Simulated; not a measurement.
## Abstraction of Cl: Si2H3Cl3 + CHBr2 → Si2H3Cl2 + CHBr2Cl

Species: Si2H3Cl3 `Cl[SiH2][SiH](Cl)Cl`, singlet; CHBr2 `Br[CH]Br`, doublet; Si2H3Cl2 `Cl[SiH][SiH2]Cl`, doublet; CHBr2Cl `ClC(Br)Br`, singlet. A radical takes Cl: the energy is the difference in strength between the Si–Cl bond broken and the C–Cl bond made.

Shapes, held fixed at every level: PBE0-D4/def2-TZVP. Flexible molecules stand in one conformer, not always the lowest. Programs: an electronic-structure code. The zero-point and thermal change to 298 K, harmonic and unscaled (PBE0-D4/def2-TZVP), is +2.2 kJ/mol.

```tsv
level	kind	ΔH(298 K) (kJ/mol)	less CCSD(T)/def2-TZVPP
HF/def2-TZVPP	Hartree–Fock	+170.5	+32.9
SPW92/def2-TZVPP	LDA	+118.2	-19.4
BHLYP-D4/def2-TZVPP	global hybrid	+152.7	+15.1
r2SCAN0-D4/def2-TZVPP	global hybrid	+149.5	+11.9
B2PLYP/def2-TZVPP	double hybrid	+140.1	+2.5
CCSD/def2-SVP	coupled cluster or CI	+138.6	+1.0
CCSD/def2-TZVPP	coupled cluster or CI	+142.8	+5.2
CCSD(T)/def2-TZVPP	coupled cluster or CI	+137.6	0.0
```

The highest level, CCSD(T)/def2-TZVPP, gives ΔH(298 K) = +137.6 kJ/mol; the levels span +118.2 to +170.5. The column of differences is taken from that level and isn't an error. No measured value is set beside it here. Open shells run unrestricted unless RO is named. Relativity is left out for Br unless named. Correlated rows may include outer-core shells of Br, which these sets cover unevenly.

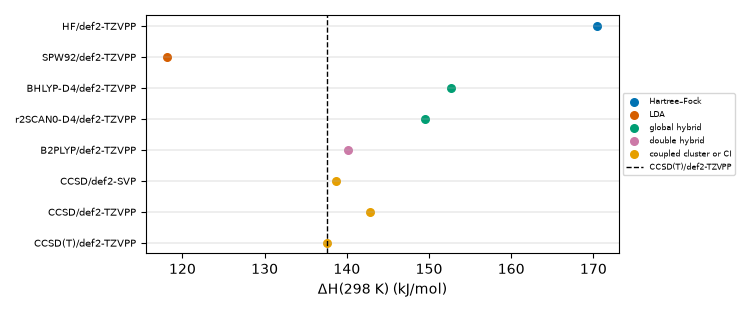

The values of the table, level by level.

Cost: 28 timed runs behind this (inputs of 4 to 8 atoms) needed 0.8 to 85 s of wall time each (median 3.9 s), on 2 to 4 threads of Arm Neoverse V1 or Intel Xeon Platinum 8581C (where recorded). For example: CCSD(T)/def2-SVP single point (4 runs), 1.8 to 8 s each; PBE0-D4/def2-TZVP vibrational analysis (4 runs), 47 to 85 s each. Each time covers all that its run computed. Some hosts were shared, and the program was a development build.
